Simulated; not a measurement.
The silver ion Ag²⁺; electrons: [Kr] 4d8 4f1 (high spin). Theory: scalar-relativistic Kohn-Sham, LDA (Slater exchange, VWN5 correlation), spin-polarised, spherical densities, finite nucleus (computed with the in-house radial solver).

Wanted: the radial spin density.

The curve integrates to 3 unpaired electrons, held by 4d (+2) and 4f (+1). Its largest value, 1.89 electrons/bohr, lies near r = 1.0 bohr. Regions of the opposite sign are negligible.

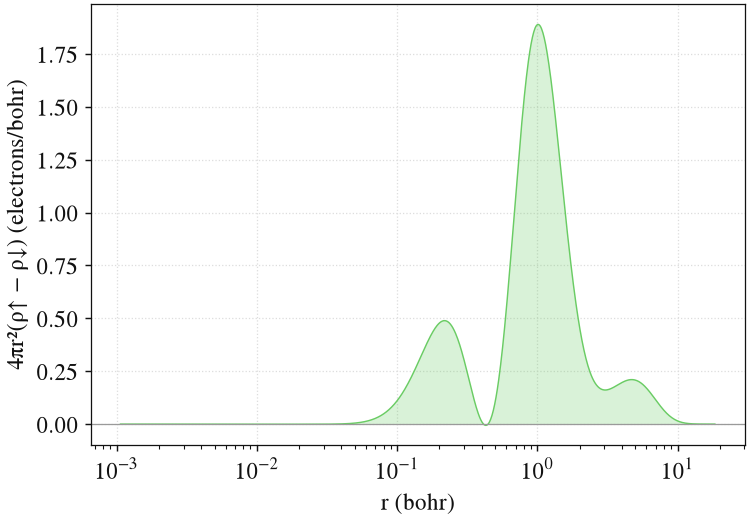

Cost: the run behind this took 0.2 s (wall time) on one thread (processor not recorded).
